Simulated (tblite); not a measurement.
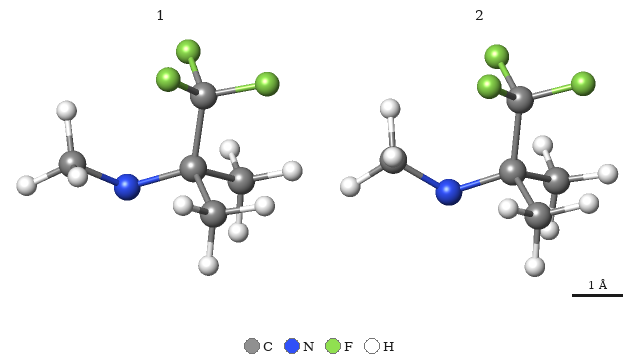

Two geometries of C₅H₉F₃N (multiplicity 2), drawn at one scale. One is the start of a relaxation, the other its converged end. Style: ball-and-stick. Shown at a tilt.

Level of theory: GFN2-xTB geometry optimisation, gas phase in tblite 0.8.0. 

### Which one is relaxed?

Structure 2 is the relaxed one. The atom that moves furthest after the best rigid fit is an H atom (0.42 Å). Largest moves by element: H 0.42 Å, F 0.28 Å, N 0.23 Å, C 0.15 Å. Near-neighbour distances that change, for instance: C–N 1.480 → 1.410 Å, C–N 1.457 → 1.400 Å, C–H 1.112 → 1.087 Å, C–C 1.566 → 1.547 Å. Among the angles between lasting bonds that change: C–N–C 115.7° → 121.5°, N–C–H 110.7° → 107.9°, C–C–H 111.5° → 108.7°. Groups turn about C–N by about 20°. The energy falls by 0.264 eV in 71 geometry steps.

Run time: the GFN2-xTB geometry optimisation behind this (18 atoms in its input) took 0.36 s on one thread of Arm Neoverse V2, with a peak memory of 0.18 GiB. The host was shared with other jobs, which can slow a run.
